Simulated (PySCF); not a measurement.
**NMR shielding calculation of C₂H₅AsGe**

The run: NMR shielding calculation of C₂H₅AsGe, SMILES C#[C][GeH2][AsH2]. Method and program: GIAO PBE0/pcSseg-1 NMR shielding, non-relativistic, gas phase (PySCF 2.14.0).

The geometry comes from this level: GFN2-xTB. It belongs to a series of runs on one base structure; here: PBE0/pcSseg-1; aux def2-qzvpp-jkfit. Figures and captions count atoms from 1; the log counts them from 0 in places.

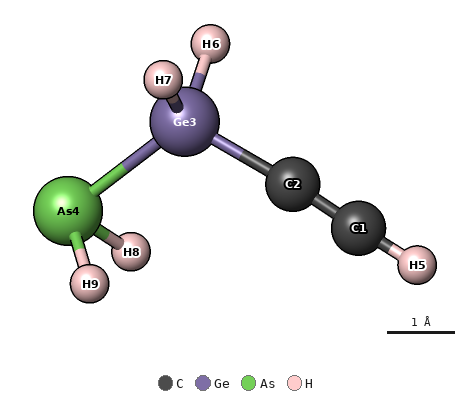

**Figure 1.** The structure (ball-and-stick view, seen at a tilt; atoms are numbered from 1 in the order of the input). Sticks mark near contacts.

## Input file
```
{"job": {"kind": "nmr", "xc": "PBE0", "basis": "pcSseg-1", "pop": false, "scf": {"aux": "def2-qzvpp-jkfit"}}, "charge": 0, "multiplicity": 1}
C      2.336193    -0.305081     0.039437
C      1.251188     0.208304    -0.041200
Ge    -0.519500     0.908697    -0.145573
As    -2.231731    -0.731364     0.123900
H      3.298634    -0.728896     0.102703
H     -0.565333     1.637757    -1.474446
H     -0.555887     2.016463     0.889228
H     -1.506005    -1.663946    -0.802540
H     -1.493998    -1.335942     1.283311
```

The first line tells a small driver script what to run in PySCF; the rest is the geometry in Å.

Machine: 1 CPU thread, shared host.

Command:
```bash
OMP_NUM_THREADS=1 python <driver script> task.json out
```

## Log
```
final grid: 75392 points
cycle   1  E = -4390.8491906815  dE = -1.211e+00  |g| = 1.120e+00  |ddm| = 3.117e+00
cycle   2  E = -4390.8298536004  dE =  1.934e-02  |g| = 1.022e+00  |ddm| = 1.172e+00
cycle   3  E = -4390.9284483297  dE = -9.859e-02  |g| = 1.353e-01  |ddm| = 7.278e-01
cycle   4  E = -4390.9307987273  dE = -2.350e-03  |g| = 2.985e-02  |ddm| = 1.285e-01
cycle   5  E = -4390.9309019506  dE = -1.032e-04  |g| = 1.123e-02  |ddm| = 2.546e-02
cycle   6  E = -4390.9309314034  dE = -2.945e-05  |g| = 3.540e-03  |ddm| = 9.577e-03
cycle   7  E = -4390.9309342108  dE = -2.807e-06  |g| = 6.789e-04  |ddm| = 3.269e-03
cycle   8  E = -4390.9309343236  dE = -1.128e-07  |g| = 1.631e-04  |ddm| = 1.175e-03
cycle   9  E = -4390.9309343310  dE = -7.446e-09  |g| = 2.423e-05  |ddm| = 1.952e-04
cycle  10  E = -4390.9309343312  dE = -2.156e-10  |g| = 7.875e-06  |ddm| = 5.156e-05
converged SCF energy = -4390.9309343312

GIAO shielding tensors (ppm)
atom      isotropic    diamagn.    paramagn.     s11        s22        s33       span
  0 C       82.558     259.853    -177.294     -0.951      1.386    247.240    248.190
  1 C       97.161     269.021    -171.860     -6.792      4.446    293.831    300.623
  2 Ge    1551.524    2752.765   -1201.241   1446.678   1569.191   1638.704    192.026
  3 As    1961.719    2877.272    -915.552   1880.189   1969.646   2035.324    155.135
  4 H       29.763      33.350      -3.587     24.438     24.578     40.275     15.837
  5 H       27.191      26.924       0.267     20.080     22.285     39.208     19.128
  6 H       27.190      26.929       0.261     20.073     22.286     39.210     19.137
  7 H       29.542      29.080       0.462     21.902     24.821     41.903     20.001
  8 H       29.546      29.091       0.455     21.901     24.822     41.915     20.014
```

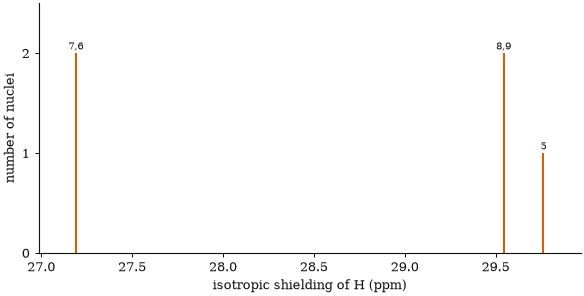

**Figure 2.** Isotropic shieldings of the hydrogen nuclei in this fixed geometry, labelled by atom number; shielding grows to the right, so chemical shift grows to the left. The least shielded is H7 (27.2 ppm), the most shielded H5 (29.8 ppm).

## Summary

- outcome: converged
- total energy: −4390.930934 hartree
- HOMO: −7.66 eV
- LUMO: −0.36 eV
- dipole moment: 0.58 D
- isotropic shielding, C: 82.6 to 97.2 ppm
- isotropic shielding, Ge: 1551.5 ppm
- isotropic shielding, As: 1961.7 ppm
- isotropic shielding, H: 27.2 to 29.8 ppm
- wall time: 11 s
- peak memory: 0.74 GiB

## Remarks

Settings chosen away from the usual ones: PBE0/pcSseg-1; aux def2-qzvpp-jkfit. Spin–orbit coupling is left out, which matters for the heavy atoms.

Hardware: one thread of Arm Neoverse V2. The machine was shared with other jobs.
